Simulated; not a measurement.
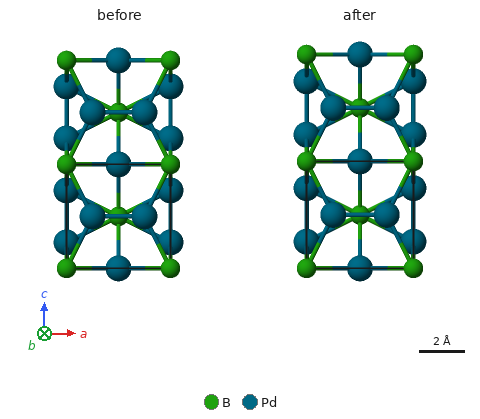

The structure of a crystal of BPd3 (built on the A15_223 type) (coarse preliminary run) before (left) and after (right) a relaxation, at one scale.

The picture is a ball-and-stick view of the cell of the calculation, repeated 1 × 1 × 2 with one cell outlined, seen along the b axis.

Case: A15 type (Pm-3n, No. 223).

Theory: DFT PBE, scalar-relativistic, plane waves, PAW. (plane-wave cutoff 420 eV; k-point mesh 4 × 4 × 4; occupations gaussian; smearing width 0.1 eV; no spin polarisation; cell and atoms relaxed; force threshold 0.04 eV/Å; at most 70 steps)

Describe what moved and what it gained.

Answer. Over 3 accepted moves (4 points after the start) the energy falls by 57.7 meV per atom. All forces vanish by symmetry, so only the cell relaxes. The pressure goes from 17.96 to −0.03 GPa. The SCF was repeated once at an unchanged geometry on a basis and grid sized afresh for the cell, which shifted the energy by 0.7 meV per atom at most. No atom moves by more than 0.005 Å relative to the cell. The volume changes by +8.8 %, with a = b = c 4.670 → 4.804 Å (+2.9 %). Among the contacts that change: B–Pd 2.610 → 2.685 Å, Pd–Pd 2.335 → 2.402 Å. The space group stays Pm-3n (No. 223). The run took 20 s on 1 thread of Arm Neoverse V2 (shared host), peak memory 0.39 GiB.
